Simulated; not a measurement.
**Cl2Ge···CH4: density, localisation and related maps**

Input file:

```
crystal:
  periodic: [false, false, false]
  atoms:
    - {symbol: Ge, position_ang: [-1.026689, 0.155154, -1.877178]}
    - {symbol: C, position_ang: [1.019852, -0.287849, 0.786911]}
    - {symbol: H, position_ang: [0.118249, -0.881791, 0.939648]}
    - {symbol: Cl, position_ang: [-2.633348, -0.909521, -0.846949]}
    - {symbol: Cl, position_ang: [-1.458979, 2.198305, -1.233107]}
    - {symbol: H, position_ang: [1.530009, -0.607606, -0.123216]}
    - {symbol: H, position_ang: [0.761172, 0.769355, 0.720080]}
    - {symbol: H, position_ang: [1.689735, -0.436047, 1.633812]}
basis:
  gaussian: {orbitals: def2-TZVPP}
hamiltonian: {xc: pbe0, dispersion: d4}
output: {orbitals: {seedname: orbitals}}
```

Run with:

```sh
dft run in.yaml --threads 4 --pin off --events-out ev --progress --plain --max-ram 9574MiB
```

The product side of a reaction path; geometry: PBE0-D4/def2-TZVP; a saddle point, not a minimum.

These are results of an electronic-structure code, RKS PBE0-D4/def2-TZVPP, not measurements.

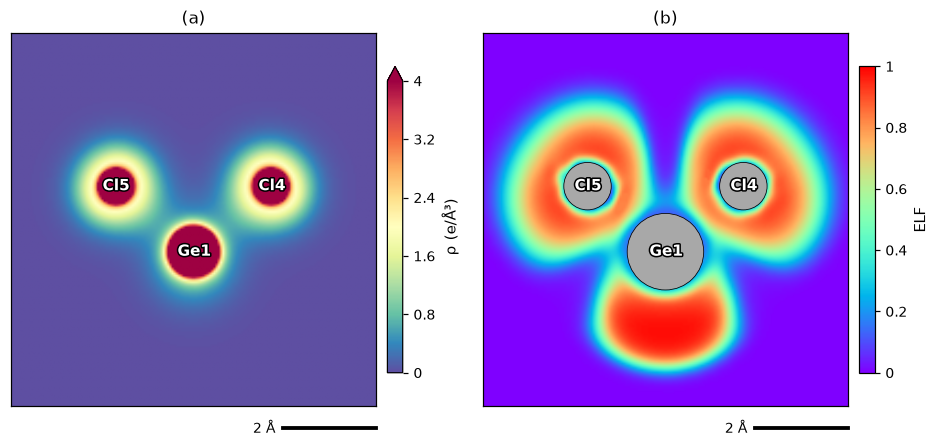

Figure 1. (a) electron density; (b) ELF on the plane of atoms Cl4, Ge1 and Cl5. Grey discs cover the atomic cores in the ELF map.

Q: Interpret the plot.

A: The section cuts through Ge and Cl sites.
Ge–Cl (2.19 Å): ρ at the midpoint is about 0.73 e/Å³; the ELF peaks at about 0.85 in the valence shell of Cl, 0.9 Å from its nucleus, and is about 0.65 at the midpoint.
The ELF also peaks beside Cl4 and Cl5, away from the bonds: lone-pair regions.

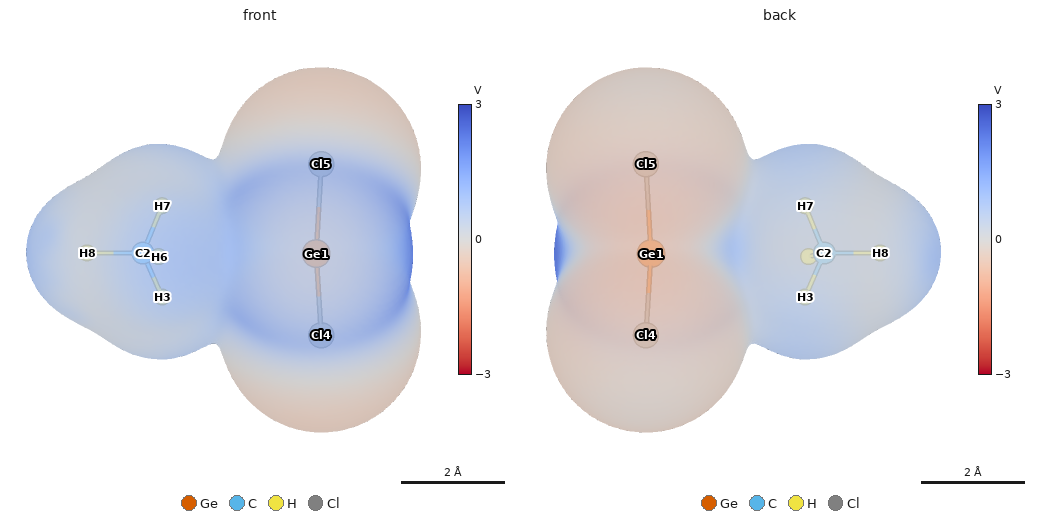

Figure 2. The molecular electrostatic potential painted on the density surface at 0.002 e/bohr³, seen from the front and from behind; red is negative and blue positive.

Q: Describe the electrostatic potential map.

A: The most negative region (about −0.7 V, or −16 kcal/mol for a unit charge) lies over Cl4 and Cl5, the most positive (about +2.2 V, or +51 kcal/mol for a unit charge) over Ge1.

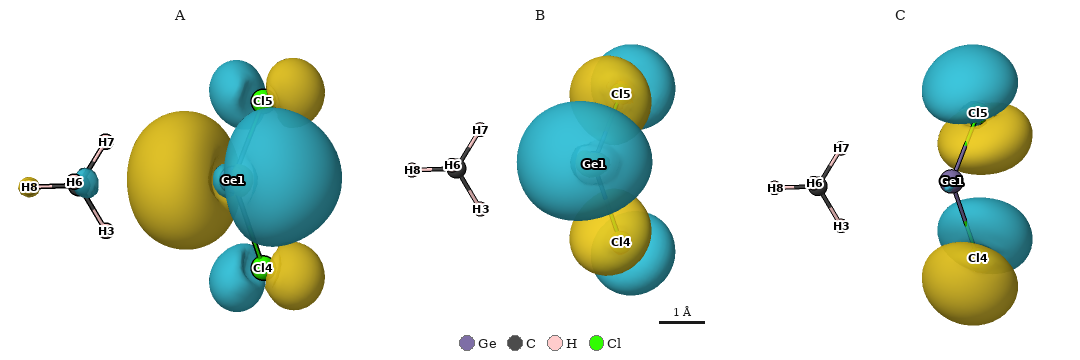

Figure 3. Three frontier orbitals at ±0.1 Å⁻³ᐟ² (yellow and cyan are the two phases), in no order.

Q: Which picture is the HOMO−1, the HOMO and the LUMO?

A: C is the HOMO−1 (−8.90 eV). By Hirshfeld shares it lies mainly on Cl4 (about 45 %) and Cl5 (about 45 %); largely a combination of lone pairs on Cl4 and Cl5. B is the HOMO (−8.03 eV). Its weight (Hirshfeld) is mainly on Ge1 (about 45 %), Cl4 (about 25 %) and Cl5 (about 25 %). A is the LUMO (−2.91 eV). By Hirshfeld shares it lies mainly on Ge1 (about 75 %), Cl4 (about 10 %) and Cl5 (about 10 %).

Q: What is the HOMO–LUMO gap?

A: 5.12 eV between the orbital energies.

Timing: a run of the PBE0-D4/def2-TZVPP calculation behind this (8 atoms in its input) took 3.2 s of wall time on 4 threads of Arm Neoverse V1. The host was shared, so the time is rough. The program was a development build.
